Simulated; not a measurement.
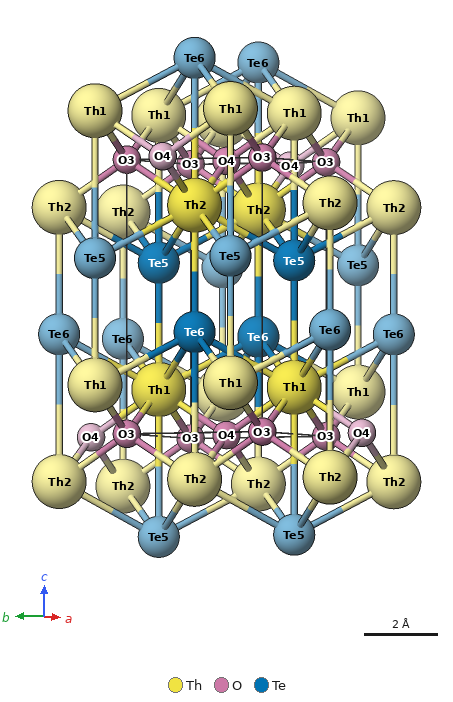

*The structure as given in the input (ball-and-stick view of the cell of the calculation, seen at an oblique angle; neighbours outside the cell are drawn fainter; atoms are numbered from 1 in the order of the input).*

Single-point calculation, with input and output: ThTeO

- system: ThTeO (P4/nmm, 6 atoms in the cell)
- method: DFT, PBE, plane waves, PAW, spin-orbit coupling

The structure was built on a prototype by a generator; it need not be a known phase. Figures and captions count atoms from 1; the log counts them from 0 in places.

**The program's output**
```
Engine: dft, aarch64-unknown-linux-gnu
Pseudopotentials: kind: paw_fr
Pseudopotential: Th, paw_fr, valence charge 12, recommended cutoff 420 eV (normal), Th.paw#standard-fr
Pseudopotential: O, paw_fr, valence charge 6, recommended cutoff 420 eV (normal), O.paw#standard-fr
Pseudopotential: Te, paw_fr, valence charge 16, recommended cutoff 420 eV (normal), Te.paw#standard-fr
Functional definition: PBE
  parameter kappa = 0.804
  parameter beta = 0.06672455060314922
  exchange = pbe_x(kappa = kappa, mu = beta*pi^2/3)
  correlation = pbe_c(beta = beta)
non-collinear run that drives no moment, with spin-orbit: no starting moment large enough to seed its density (crystal.atoms[].spin), no starting occupations that ask for one, no magnetisation constraint and no magnetic field, so the semilocal B_xc is pinned to zero
Crystal: 6 atoms, lattice volume = 128.015 Å³
Basis set: ecut = 420 eV, 2473 PW (Γ), exchange–correlation on 60×60×108 points (8 copies of the dense FFT grid, shifted against one another)
Bands: 82, of which v1, the nominal top of the filled ones, is band 68 counted from 1 (67 counted from 0)
Symmetry: 16 space group operations + 16 with time reversal
Magnetic group: BNS 129.412 (UNI 1072), of the structure as read, at distance tolerance 5.0e-5 Å
k-points: 6 of 18
Projection manifold: j_resolved (fully-relativistic pseudo-atomic orbitals)
Non-local potential: Th, projectors of the file, l = 0: 3, l = 1: 4, l = 2: 4, l = 3: 6
Non-local potential: O, projectors of the file, l = 0: 2, l = 1: 4, l = 2: 2
Non-local potential: Te, projectors of the file, l = 0: 2, l = 1: 4, l = 2: 4, l = 3: 4
PAW form: soft (Blöchl's): semilocal exchange-correlation on the pseudo side does not see the compensation charge
PAW one-centre angular grid: Th, 590 points (default); XC on 64 Gauss nodes
PAW one-centre angular grid: O, 110 points (default); XC on 64 Gauss nodes
PAW one-centre angular grid: Te, 590 points (default); XC on 64 Gauss nodes
Initial density: superposition of atomic densities (chi_scale 0.1, normalization cell, long waves kept (reshape's long-wave potential 0.50 eV rms))
Initial wavefunctions: pseudopotential atomic-orbital guess
Functional: x = pbe(κ = 0.804, μ = 0.2195149727645171), c = pbe(β = 0.06672455060314922)
SCF iter   1: F=—  HF=-41727.187397 eV  |F-HF|=—  |Δ(HF+E_count)|=         —  Δρ=7.50e-2  dr2=1.47e1  dr2_m=0.00e0 (ungated)  ethr=3.10e-3  |M|=0.00e0 ∫|m|=0.00e0 μB  |m|>n=0.0e0 m-floor=0.0e0 τ_xc=0.0e0  β_m=0.30  ⟨swp⟩=5.7  Hψ=1267  notcnv=0
preconditioner: auto → Resta (q_TF=auto, 2.455 Å⁻¹)  ε∞=5.6  [insulator: Δε(μ)=0.407 eV  Ē_g=9.696 eV  σ=0.200 eV  W_gap=0.91  n_scr=36 (ndim 8)  ℏωp=20.8 eV  f_vac=0.000  D(μ)=0.41/eV (n_scr^D=0)  ε∞_Penn≈5.6]
spin=Noncollinear: Resta preconditioning applied to the charge; magnetization (m_x, m_y, m_z) channels mix plain (no charge-response kernel on spin).
SCF iter   2: F=—  HF=-41725.261149 eV  |F-HF|=—  |Δ(HF+E_count)|=    1.93e0  S|Δr|=    0.00e0  Δρ=2.42e-2  dr2=3.07e0  dr2_m=0.00e0 (ungated)  ethr=3.10e-3  |M|=0.00e0 ∫|m|=0.00e0 μB  |m|>n=0.0e0 m-floor=0.0e0 τ_xc=0.0e0  β_m=0.36  ⟨swp⟩=3.5  Hψ=443  notcnv=0  defer=48
SCF iter   3: F=—  HF=-41724.839794 eV  |F-HF|=—  |Δ(HF+E_count)|=   4.21e-1  S|Δr|=    0.00e0  Δρ=1.46e-2  dr2=9.13e-1  dr2_m=0.00e0 (ungated)  ethr=3.10e-3  |M|=0.00e0 ∫|m|=0.00e0 μB  |m|>n=0.0e0 m-floor=0.0e0 τ_xc=0.0e0  β_m=0.51  ⟨swp⟩=3.0  Hψ=336  notcnv=0  defer=48
SCF iter   4: F=—  HF=-41724.686283 eV  |F-HF|=—  |Δ(HF+E_count)|=   1.54e-1  S|Δr|=    0.00e0  Δρ=5.03e-3  dr2=3.93e-2  dr2_m=0.00e0 (ungated)  ethr=1.34e-3  |M|=0.00e0 ∫|m|=0.00e0 μB  |m|>n=0.0e0 m-floor=0.0e0 τ_xc=0.0e0  β_m=0.76  ⟨swp⟩=3.5  Hψ=442  notcnv=0  defer=48
SCF iter   5: F=—  HF=-41724.685473 eV  |F-HF|=—  |Δ(HF+E_count)|=   8.09e-4  S|Δr|=    0.00e0  Δρ=1.09e-3  dr2=5.06e-3  dr2_m=0.00e0 (ungated)  ethr=5.78e-5  |M|=0.00e0 ∫|m|=0.00e0 μB  |m|>n=0.0e0 m-floor=0.0e0 τ_xc=0.0e0  β_m=0.79  ⟨swp⟩=3.0  Hψ=472  notcnv=0  defer=46
SCF iter   6: F=—  HF=-41724.684965 eV  |F-HF|=—  |Δ(HF+E_count)|=   5.09e-4  S|Δr|=    0.00e0  Δρ=2.94e-4  dr2=1.09e-4  dr2_m=0.00e0 (ungated)  ethr=7.45e-6  |M|=0.00e0 ∫|m|=0.00e0 μB  |m|>n=0.0e0 m-floor=0.0e0 τ_xc=0.0e0  β_m=0.84  ⟨swp⟩=2.0  Hψ=328  notcnv=0  defer=46
SCF iter   7: F=—  HF=-41724.685016 eV  |F-HF|=—  |Δ(HF+E_count)|=   5.17e-5  S|Δr|=    0.00e0  Δρ=8.70e-5  dr2=8.18e-6  dr2_m=0.00e0 (ungated)  ethr=1.60e-7  |M|=0.00e0 ∫|m|=0.00e0 μB  |m|>n=0.0e0 m-floor=0.0e0 τ_xc=0.0e0  β_m=0.92  ⟨swp⟩=2.0  Hψ=355  notcnv=0  defer=46
SCF iter   8: F=—  HF=-41724.685164 eV  |F-HF|=—  |Δ(HF+E_count)|=   1.47e-4  S|Δr|=    0.00e0  Δρ=1.58e-5  dr2=3.61e-7  dr2_m=0.00e0 (ungated)  ethr=1.20e-8  |M|=0.00e0 ∫|m|=0.00e0 μB  |m|>n=0.0e0 m-floor=0.0e0 τ_xc=0.0e0  β_m=0.96  ⟨swp⟩=2.0  Hψ=336  notcnv=0  defer=46
SCF iter   9: F=-41724.685164 eV  HF=-41724.685164 eV  |F-HF|=1.77e-8  |Δ(HF+E_count)|=   1.26e-7  S|Δr|=    0.00e0  Δρ=4.06e-6  dr2=3.18e-8  dr2_m=0.00e0 (ungated)  ethr=1.47e-10  |M|=0.00e0 ∫|m|=0.00e0 μB  |m|>n=0.0e0 m-floor=0.0e0 τ_xc=0.0e0  ⟨swp⟩=18.3  Hψ=1585  notcnv=0
SCF 1 converged in 9 iterations: F = -41724.685164 eV  dr2 = 3.18e-8
  greatest PAW one-centre occupation: 0.997 electrons in one spin orbital (limit 2), on the Te atom at site 5 (counted from 0), in its partial waves of l = 2
```

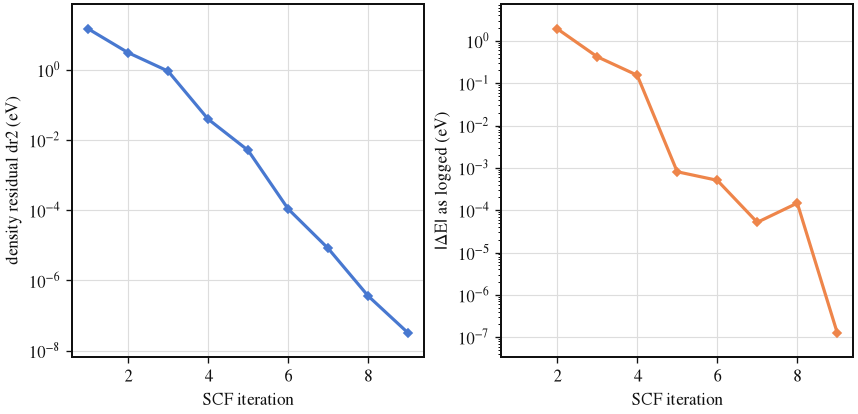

*Convergence of the self-consistent field: density residual dr2 and size of the energy change against the SCF iteration.*

The residual falls at every step.

```
SCF converged after 9 iterations
Stability not checked: this state was not tested for a lower state beside it, because cold or Methfessel-Paxton smearing, or corrected tetrahedra, fill the levels in a way that the test cannot read (fill_not_monotonic; see scf.lower_state_search)
Magnetization: |M| = 0.0000 μB,  M = (+0.0000, +0.0000, +0.0000) μB
Absolute magnetization: 0.0000 μB (∫|m|)
  site 0: m = (+0.0000, +0.0000, +0.0000) μB, |m| = 0.0000 μB  (R = 1.00 Å)
  site 1: m = (+0.0000, +0.0000, +0.0000) μB, |m| = 0.0000 μB  (R = 1.00 Å)
  site 2: m = (+0.0000, +0.0000, +0.0000) μB, |m| = 0.0000 μB  (R = 1.00 Å)
  site 3: m = (+0.0000, +0.0000, +0.0000) μB, |m| = 0.0000 μB  (R = 1.00 Å)
  site 4: m = (+0.0000, +0.0000, +0.0000) μB, |m| = 0.0000 μB  (R = 1.35 Å)
  site 5: m = (+0.0000, +0.0000, +0.0000) μB, |m| = 0.0000 μB  (R = 1.35 Å)
Free energy (F): -41724.685164 eV
Harris-Foulkes:  -41724.685164 eV  (|F-HF|=1.77e-8)
Internal energy: -41724.688713 eV  (E = F + TS)
E sigma→0 (E₀):  -41724.686347 eV
Entropy (-TS):   0.003550 eV (0.592 meV/atom)
Fermi energy:    14.306360 eV
Step filling:    the computed levels leave a gap of 0.2415 eV = 1.2 smearing widths at the electron count; against every level under it full and every level over it empty, smearing changes F+E_penalty+E_count by +2.472 meV and its σ→0 estimate by +1.289 meV
--- Per-component energies (eV) ---
  E_band       = -357.499800
  E_kinetic    = 1174.892435
  E_local      = -3325.806428  (includes V_loc(G=0)·N_el)
  E_nonlocal   = -210.457507
  E_hartree    = 1844.932811
  E_xc         = -1181.225044
  E_vxc        = -758.542799  (∫ρ·V_xc dr)
  E_paw        = -33883.099592  (= ΣΔE_a)
  E_vpaw       = -927.453766  (= ΣTr[D̂ρ^β])
  E_aug_tail   = 0.004543  (compensation charges beyond the density's cutoff)
  E_ewald      = -6143.929931
  E_smearing   = 0.003550  (= −TS)
  E_closure    = 0.000000  (closes the sum)
  Σ components = -41724.685164   (vs F -41724.685164, Δ=0.00e0)
--- Forces (eV/Å), atoms counted from 1 ---
  atom   1  Th     0.00000000     0.00000000     0.08505760
  atom   2  Th     0.00000000     0.00000000    -0.08505760
  atom   3  O      0.00000000     0.00000000     0.00000000
  atom   4  O      0.00000000     0.00000000     0.00000000
  atom   5  Te     0.00000000     0.00000000    -0.11015522
  atom   6  Te     0.00000000     0.00000000     0.11015522
  max |Σ_I F_I| component: 0.00e0 eV/Å
--- Stress (GPa, compression-positive) ---
        2.506331       0.000000       0.000000
        0.000000       2.506331       0.000000
        0.000000       0.000000       2.079600
  P = ⅓ Tr σ = 2.3641 GPa (23.641 kbar)
```

This output came from the following input.

**The input**
```yaml
crystal:
  lattice:
    - [4.1186677611, 0.0, 0.0]
    - [0.0, 4.1186677611, 0.0]
    - [0.0, 0.0, 7.5465542245]
  atoms:
    - { symbol: Th, position: [0.5, 0.0, 0.1700327046] }
    - { symbol: Th, position: [0.0, 0.5, 0.8299672954] }
    - { symbol: O, position: [0.0, 0.0, 0.0] }
    - { symbol: O, position: [0.5, 0.5, 0.0] }
    - { symbol: Te, position: [0.5, 0.0, 0.6326080155] }
    - { symbol: Te, position: [0.0, 0.5, 0.3673919845] }
basis:
  ecutwfc: 420
  ecutrho_ratio: 4
kpoints:
  mp_grid: { grid: [3, 3, 2] }
hamiltonian:
  xc: pbe
scf:
  occupations: { method: cold, width: 0.2 }
output:
  forces: true
  stress: true
magnetization:
  noncollinear: true
  spin_orbit: true
```

Launched with:
```bash
dft run input.yaml --threads 8 --pin off --max-ram 15360MiB --backend cpu --events-out ev --progress --plain --runs-dir out
```

**Key numbers**

```json
{"quantity": "outcome", "value": "converged"}
{"quantity": "space group (tolerance 0.01 Å)", "value": "P4/nmm (129)"}
{"quantity": "electrons treated", "value": "68"}
{"quantity": "free energy", "value": "−41724.6852 eV"}
{"quantity": "Fermi energy", "value": "14.306 eV"}
{"quantity": "net moment of the cell", "value": "0.00 μB"}
{"quantity": "integrated absolute moment", "value": "0.00 μB"}
{"quantity": "pressure", "value": "2.36 GPa"}
{"quantity": "largest force (length of the vector)", "value": "0.110 eV/Å"}
{"quantity": "hardware", "value": "8 threads of Arm Neoverse V1, 24 GiB of memory available, shared host"}
{"quantity": "wall time", "value": "2.9 s (CPU time 20 s)"}
{"quantity": "peak memory", "value": "1.3 GiB"}
```

Settings chosen away from the usual ones: scf.occupations.method = "cold", scf.occupations.width = 0.2, kpoints.mp_grid.grid = [3, 3, 2]. These settings are looser than, or depart from, a standard set-up, so the numbers are not reference values for this system.
